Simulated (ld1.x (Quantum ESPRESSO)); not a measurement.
# Pseudopotential generation for Cr: PAW, PBE, part 2 of 2

Aim: build the potential from the settings below, then test how well it stands in for the atom: other configurations, scattering, ghost states and the plane-wave cutoff that it needs.

ld1.x (Quantum ESPRESSO) 7.5; PBE, scalar-relativistic. The steps go on from the part before.

## Step 3: Configuration tests

Cr.test.in

```
 &input
   title='Cr', zed=24., rel=1, dft='PBE', iswitch=2,
   config='[Ar] 3d5 4s0.75 4p0.25'
 /
 &test
   file_pseudo='Cr.UPF', nconf=8,
   configts(1)='3s2 3p6 3d5 4s0.75 4p0.25',
   configts(2)='3s2 3p6 3d5 4s1 4p0',
   configts(3)='3s2 3p6 3d5 4s0 4p0',
   configts(4)='3s2 3p6 3d4 4s0 4p0',
   configts(5)='3s2 3p6 3d4 4s2 4p0',
   configts(6)='3s2 3p6 3d5.5 4s0.5 4p0',
   configts(7)='3s2 3p6 3d2 4s0 4p0',
   configts(8)='3s2 3p6 3d5 4s0.5 4p0'
 /
```

Run with:

```console
ld1.x < Cr.test.in > Cr.test.out
```

Cr.test.out, the pseudopotential blocks, each with the warnings that came before it:

```text
     ---------------------- Testing the pseudopotential ----------------------

     Cr
     scalar relativistic calculation

     atomic number is 24.00   valence charge is 14.00
     dft =SLA  PW   PBX  PBC   lsd =0 sic =0 latt =0  beta=0.20 tr2=1.0E-14
     mesh =1183 r(mesh) =  99.18097 xmin = -7.00 dx = 0.01250

     n l     nl             e AE (Ry)        e PS (Ry)    De AE-PS (Ry)
     1 0     3S   1( 2.00)       -5.46550       -5.46550        0.00001
     2 1     3P   1( 6.00)       -3.36759       -3.36760        0.00001
     3 2     3D   1( 5.00)       -0.24085       -0.24086        0.00001
     2 0     4S   1( 0.75)       -0.31371       -0.31372        0.00001
     3 1     4P   1( 0.25)       -0.08832       -0.08832        0.00000

     eps = 3.3E-15  iter =  6

     Etot =   -2101.002558 Ry,   -1050.501279 Ha,  -28585.596058 eV
     Etotps =  -247.473720 Ry,    -123.736860 Ha,   -3367.051497 eV

     Ekin =     199.367953 Ry,      99.683976 Ha,    2712.539183 eV
     Encl =    -496.492164 Ry,    -248.246082 Ha,   -6755.120024 eV
     Ehrt =     146.852804 Ry,      73.426402 Ha,    1998.034189 eV
     Ecxc =     -97.202313 Ry,     -48.601157 Ha,   -1322.504845 eV
     (Ecc =     -10.028141 Ry,      -5.014071 Ha,    -136.439816 eV)

     ---------------------- End of pseudopotential test ----------------------

     ---------------------- Testing the pseudopotential ----------------------

     Cr
     scalar relativistic calculation

     atomic number is 24.00   valence charge is 14.00
     dft =SLA  PW   PBX  PBC   lsd =0 sic =0 latt =0  beta=0.20 tr2=1.0E-14
     mesh =1183 r(mesh) =  99.18097 xmin = -7.00 dx = 0.01250

     n l     nl             e AE (Ry)        e PS (Ry)    De AE-PS (Ry)
     1 0     3S   1( 2.00)       -5.43824       -5.43824       -0.00000
     2 1     3P   1( 6.00)       -3.33999       -3.33999       -0.00000
     3 2     3D   1( 5.00)       -0.21409       -0.21410        0.00001
     2 0     4S   1( 1.00)       -0.29450       -0.29451        0.00001
     3 1     4P   1( 0.00)       -0.07265       -0.07266        0.00001

     eps = 5.9E-15  iter = 10

     Etot =   -2101.058399 Ry,   -1050.529200 Ha,  -28586.355814 eV
     Etotps =  -247.529571 Ry,    -123.764786 Ha,   -3367.811386 eV
     dEtot_ae =      -0.055841 Ry
     dEtot_ps =      -0.055851 Ry,   Delta E=       0.000010 Ry

     Ekin =     199.438015 Ry,      99.719008 Ha,    2713.492434 eV
     Encl =    -496.977359 Ry,    -248.488680 Ha,   -6761.721439 eV
     Ehrt =     147.231825 Ry,      73.615912 Ha,    2003.191028 eV
     Ecxc =     -97.222052 Ry,     -48.611026 Ha,   -1322.773409 eV
     (Ecc =     -10.028141 Ry,      -5.014071 Ha,    -136.439816 eV)

     ---------------------- End of pseudopotential test ----------------------

     ---------------------- Testing the pseudopotential ----------------------

     Cr
     scalar relativistic calculation

     atomic number is 24.00   valence charge is 14.00
     dft =SLA  PW   PBX  PBC   lsd =0 sic =0 latt =0  beta=0.20 tr2=1.0E-14
     mesh =1183 r(mesh) =  99.18097 xmin = -7.00 dx = 0.01250

     n l     nl             e AE (Ry)        e PS (Ry)    De AE-PS (Ry)
     1 0     3S   1( 2.00)       -5.95220       -5.95228        0.00008
     2 1     3P   1( 6.00)       -3.85684       -3.85693        0.00008
     3 2     3D   1( 5.00)       -0.72577       -0.72578        0.00001
     2 0     4S   1( 0.00)       -0.73147       -0.73146       -0.00001
     3 1     4P   1( 0.00)       -0.44104       -0.44103       -0.00001

     eps = 4.6E-15  iter = 10

     Etot =   -2100.551196 Ry,   -1050.275598 Ha,  -28579.454958 eV
     Etotps =  -247.022307 Ry,    -123.511153 Ha,   -3360.909703 eV
     dEtot_ae =       0.451363 Ry
     dEtot_ps =       0.451414 Ry,   Delta E=      -0.000051 Ry

     Ekin =     198.813938 Ry,      99.406969 Ha,    2705.001432 eV
     Encl =    -489.118928 Ry,    -244.559464 Ha,   -6654.802039 eV
     Ehrt =     140.262777 Ry,      70.131389 Ha,    1908.372307 eV
     Ecxc =     -96.980094 Ry,     -48.490047 Ha,   -1319.481403 eV
     (Ecc =     -10.028141 Ry,      -5.014071 Ha,    -136.439816 eV)

     ---------------------- End of pseudopotential test ----------------------

     ---------------------- Testing the pseudopotential ----------------------

     Cr
     scalar relativistic calculation

     atomic number is 24.00   valence charge is 14.00
     dft =SLA  PW   PBX  PBC   lsd =0 sic =0 latt =0  beta=0.20 tr2=1.0E-14
     mesh =1183 r(mesh) =  99.18097 xmin = -7.00 dx = 0.01250

     n l     nl             e AE (Ry)        e PS (Ry)    De AE-PS (Ry)
     1 0     3S   1( 2.00)       -6.99316       -6.99298       -0.00019
     2 1     3P   1( 6.00)       -4.88474       -4.88455       -0.00019
     3 2     3D   1( 4.00)       -1.67988       -1.67979       -0.00009
     2 0     4S   1( 0.00)       -1.37009       -1.37003       -0.00006
     3 1     4P   1( 0.00)       -0.98872       -0.98876        0.00004

     eps = 1.1E-15  iter =  9

     Etot =   -2099.371357 Ry,   -1049.685678 Ha,  -28563.402430 eV
     Etotps =  -245.842497 Ry,    -122.921248 Ha,   -3344.857570 eV
     dEtot_ae =       1.631202 Ry
     dEtot_ps =       1.631224 Ry,   Delta E=      -0.000022 Ry

     Ekin =     197.969694 Ry,      98.984847 Ha,    2693.514904 eV
     Encl =    -475.120891 Ry,    -237.560446 Ha,   -6464.349041 eV
     Ehrt =     127.495302 Ry,      63.747651 Ha,    1734.661949 eV
     Ecxc =     -96.186601 Ry,     -48.093301 Ha,   -1308.685382 eV
     (Ecc =     -10.028141 Ry,      -5.014071 Ha,    -136.439816 eV)

     ---------------------- End of pseudopotential test ----------------------

     ---------------------- Testing the pseudopotential ----------------------

     Cr
     scalar relativistic calculation

     atomic number is 24.00   valence charge is 14.00
     dft =SLA  PW   PBX  PBC   lsd =0 sic =0 latt =0  beta=0.20 tr2=1.0E-14
     mesh =1183 r(mesh) =  99.18097 xmin = -7.00 dx = 0.01250

     n l     nl             e AE (Ry)        e PS (Ry)    De AE-PS (Ry)
     1 0     3S   1( 2.00)       -5.73024       -5.73005       -0.00019
     2 1     3P   1( 6.00)       -3.62119       -3.62091       -0.00028
     3 2     3D   1( 4.00)       -0.44061       -0.44057       -0.00004
     2 0     4S   1( 2.00)       -0.36103       -0.36104        0.00002
     3 1     4P   1( 0.00)       -0.10368       -0.10368        0.00000

     eps = 9.8E-15  iter = 17

     Etot =   -2101.065740 Ry,   -1050.532870 Ha,  -28586.455691 eV
     Etotps =  -247.537025 Ry,    -123.768512 Ha,   -3367.912794 eV
     dEtot_ae =      -0.063182 Ry
     dEtot_ps =      -0.063304 Ry,   Delta E=       0.000122 Ry

     Ekin =     199.789918 Ry,      99.894959 Ha,    2718.280317 eV
     Encl =    -494.166957 Ry,    -247.083478 Ha,   -6723.483967 eV
     Ehrt =     143.740179 Ry,      71.870090 Ha,    1955.684767 eV
     Ecxc =     -96.900165 Ry,     -48.450083 Ha,   -1318.393912 eV
     (Ecc =     -10.028141 Ry,      -5.014071 Ha,    -136.439816 eV)

     ---------------------- End of pseudopotential test ----------------------

     ---------------------- Testing the pseudopotential ----------------------

     Cr
     scalar relativistic calculation

     atomic number is 24.00   valence charge is 14.00
     dft =SLA  PW   PBX  PBC   lsd =0 sic =0 latt =0  beta=0.20 tr2=1.0E-14
     mesh =1183 r(mesh) =  99.18097 xmin = -7.00 dx = 0.01250

     n l     nl             e AE (Ry)        e PS (Ry)    De AE-PS (Ry)
     1 0     3S   1( 2.00)       -5.34104       -5.34121        0.00017
     2 1     3P   1( 6.00)       -3.24635       -3.24653        0.00018
     3 2     3D   1( 5.50)       -0.14274       -0.14283        0.00009
     2 0     4S   1( 0.50)       -0.27284       -0.27290        0.00006
     3 1     4P   1( 0.00)       -0.06427       -0.06436        0.00008

     eps = 6.7E-16  iter = 11

     Etot =   -2101.005039 Ry,   -1050.502520 Ha,  -28585.629816 eV
     Etotps =  -247.476182 Ry,    -123.738091 Ha,   -3367.084988 eV
     dEtot_ae =      -0.002481 Ry
     dEtot_ps =      -0.002462 Ry,   Delta E=      -0.000020 Ry

     Ekin =     199.253211 Ry,      99.626606 Ha,    2710.978045 eV
     Encl =    -497.814798 Ry,    -248.907399 Ha,   -6773.115378 eV
     Ehrt =     148.414358 Ry,      74.207179 Ha,    2019.280210 eV
     Ecxc =     -97.328953 Ry,     -48.664476 Ha,   -1324.227865 eV
     (Ecc =     -10.028141 Ry,      -5.014071 Ha,    -136.439816 eV)

     ---------------------- End of pseudopotential test ----------------------

     BEWARE! Errors in PS-KS equations
     Warning: n=1, l=0 expected 0 nodes, found 1
     Warning: n=2, l=0 expected 1 nodes, found 2
     Warning: n=2, l=1 expected 0 nodes, found 1
     ---------------------- Testing the pseudopotential ----------------------

     Cr
     scalar relativistic calculation

     atomic number is 24.00   valence charge is 14.00
     dft =SLA  PW   PBX  PBC   lsd =0 sic =0 latt =0  beta=0.20 tr2=1.0E-14
     mesh =1183 r(mesh) =  99.18097 xmin = -7.00 dx = 0.01250

     n l     nl             e AE (Ry)        e PS (Ry)    De AE-PS (Ry)
     1 0     3S   1( 2.00)       -9.75943       -9.75943        0.00000
     2 1     3P   1( 6.00)       -7.60492      -14.68962        7.08470  !
     3 2     3D   1( 2.00)       -4.26285       -5.07523        0.81238  !
     2 0     4S   1( 0.00)       -2.99021       -2.99021        0.00000
     3 1     4P   1( 0.00)       -2.44832       -2.44832        0.00000

     eps = 4.2E-15  iter = 31

     Etot =   -2093.556959 Ry,   -1046.778479 Ha,  -28484.293517 eV
     Etotps =  -227.993445 Ry,    -113.996723 Ha,   -3102.008853 eV
     dEtot_ae =       7.445599 Ry
     dEtot_ps =      19.480275 Ry,   Delta E=     -12.034676 Ry

     Ekin =     116.483916 Ry,      58.241958 Ha,    1584.844419 eV
     Encl =    -297.399120 Ry,    -148.699560 Ha,   -4046.321155 eV
     Ehrt =      39.136598 Ry,      19.568299 Ha,     532.480540 eV
     Ecxc =     -86.214840 Ry,     -43.107420 Ha,   -1173.012658 eV
     (Ecc =     -10.028141 Ry,      -5.014071 Ha,    -136.439816 eV)

     ---------------------- End of pseudopotential test ----------------------

     ---------------------- Testing the pseudopotential ----------------------

     Cr
     scalar relativistic calculation

     atomic number is 24.00   valence charge is 14.00
     dft =SLA  PW   PBX  PBC   lsd =0 sic =0 latt =0  beta=0.20 tr2=1.0E-14
     mesh =1183 r(mesh) =  99.18097 xmin = -7.00 dx = 0.01250

     n l     nl             e AE (Ry)        e PS (Ry)    De AE-PS (Ry)
     1 0     3S   1( 2.00)       -5.67991       -5.67994        0.00003
     2 1     3P   1( 6.00)       -3.58319       -3.58322        0.00003
     3 2     3D   1( 5.00)       -0.45608       -0.45608        0.00000
     2 0     4S   1( 0.50)       -0.50443       -0.50443       -0.00000
     3 1     4P   1( 0.00)       -0.24687       -0.24686       -0.00000

     eps = 8.3E-15  iter = 10

     Etot =   -2100.859459 Ry,   -1050.429729 Ha,  -28583.649091 eV
     Etotps =  -247.330604 Ry,    -123.665302 Ha,   -3365.104293 eV
     dEtot_ae =       0.143099 Ry
     dEtot_ps =       0.143117 Ry,   Delta E=      -0.000017 Ry

     Ekin =     199.185749 Ry,      99.592875 Ha,    2710.060176 eV
     Encl =    -493.299914 Ry,    -246.649957 Ha,   -6711.687252 eV
     Ehrt =     143.888038 Ry,      71.944019 Ha,    1957.696485 eV
     Ecxc =     -97.104476 Ry,     -48.552238 Ha,   -1321.173702 eV
     (Ecc =     -10.028141 Ry,      -5.014071 Ha,    -136.439816 eV)

     ---------------------- End of pseudopotential test ----------------------
```

1 test gave no usable energy difference (3s2 3p6 3d2 4s0 4p0).

Energies count from the reference configuration 3s2 3p6 3d5 4s0.75 4p0.25; the error is all-electron less pseudo. The frozen-core shift comes from a second all-electron run, not shown, with the core orbitals held at their reference shape; it is that run's ΔE less the relaxed one.

| valence configuration | charge | ΔE all-electron (eV) | error AE − PS (meV) | frozen-core shift (meV) |
| --- | --- | --- | --- | --- |
| 3s2 3p6 3d5 4s1 4p0 | 0 | -0.760 | +0.1 | -0.1 |
| 3s2 3p6 3d5 4s0 4p0 | +1 | 6.141 | -0.7 | +0.9 |
| 3s2 3p6 3d4 4s0 4p0 | +2 | 22.194 | -0.3 | -0.7 |
| 3s2 3p6 3d4 4s2 4p0 | 0 | -0.860 | +1.7 | -2.1 |
| 3s2 3p6 3d5.5 4s0.5 4p0 | 0 | -0.034 | -0.3 | +0.6 |
| 3s2 3p6 3d5 4s0.5 4p0 | +0.5 | 1.947 | -0.2 | +0.3 |

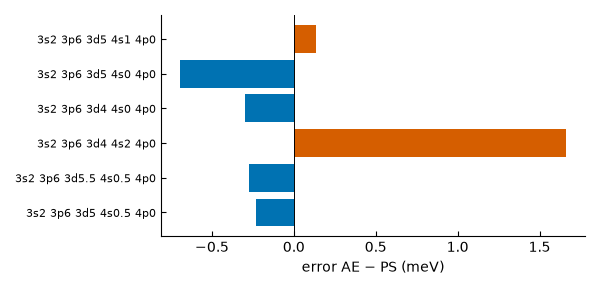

Error of the potential in each test configuration.

## Step 4: Does it scatter like the atom?

Taken from the files of the generation run. The phase is arctan(r·u′/u) with u = r·R, unwrapped, with energies in Ry. A pole is an energy at which the radial function vanishes at the test radius. The pseudo phase is shifted by a multiple of π to meet the all-electron one at the reference energy. Levels narrower than the energy grid can be missing from the poles. Left out: s, where the overlap operator is not positive , so their phases aren't trusted. The last column is the largest difference on the grid between −1 and +1 Ry.

| channel | radius (bohr) | reference (Ry) | poles AE | poles PS | window around the reference with phases within 0.05 rad (Ry) | largest difference near zero (rad) |
| --- | --- | --- | --- | --- | --- | --- |
| p | 1.85 | -0.09 | -2.97 | -2.97 | the whole range | 0.000 |
| d | 1.85 | -0.24 | 0.61 | 0.61 | the whole range | 0.000 |

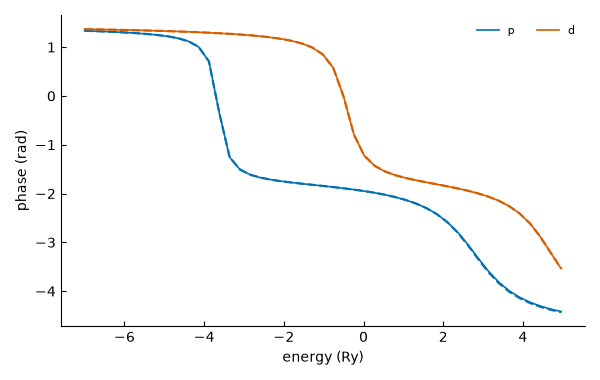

Phases by channel: all-electron solid, pseudo dashed.

## Step 5: Cutoff and ghost test in a Bessel basis

A separate test, outside the generator: the pseudo-atom's Hamiltonian at the reference potential is diagonalised in spherical Bessel functions j_l(qr) that vanish at 20 bohr, with q² up to the cutoff.

No cutoffs are read. The overlap operator is not positive in s (lowest eigenvalue -0.058), so the test is not defined there. The ghost test is not conclusive.

## Step 6: What came out

This closing draws on all 2 parts.

```
                                                quantity                                                value
                                                 cutoffs                                       not determined
                                            bound ghosts                                       not determined
                            largest test error (AE − PS)  +1.7 meV, for 3s2 3p6 3d4 4s2 4p0 (1 test unsolved)
largest phase difference near zero energy, channels read                                            0.000 rad
         lowest eigenvalue of the overlap (Bessel basis)                                           -0.058 (s)
               density cutoff estimated by the generator                                               312 Ry
```

The overlap operator is not positive definite in s, so a plane-wave run would break down once the basis is large enough. By total energies transferability is very good where solved: the largest error is 1.7 meV on 0.9 eV, for 3s2 3p6 3d4 4s2 4p0. Of the tests 1 gave no usable energy difference, which is a warning in itself. No cutoffs are read. Ghosts could not be judged. Near zero energy the phases of the channels with partial waves that could be evaluated agree within 0.001 rad.

Timing: the run behind this took 3.8 s of wall time on one thread of Arm Neoverse V1. The machine was shared, so the time is rough.
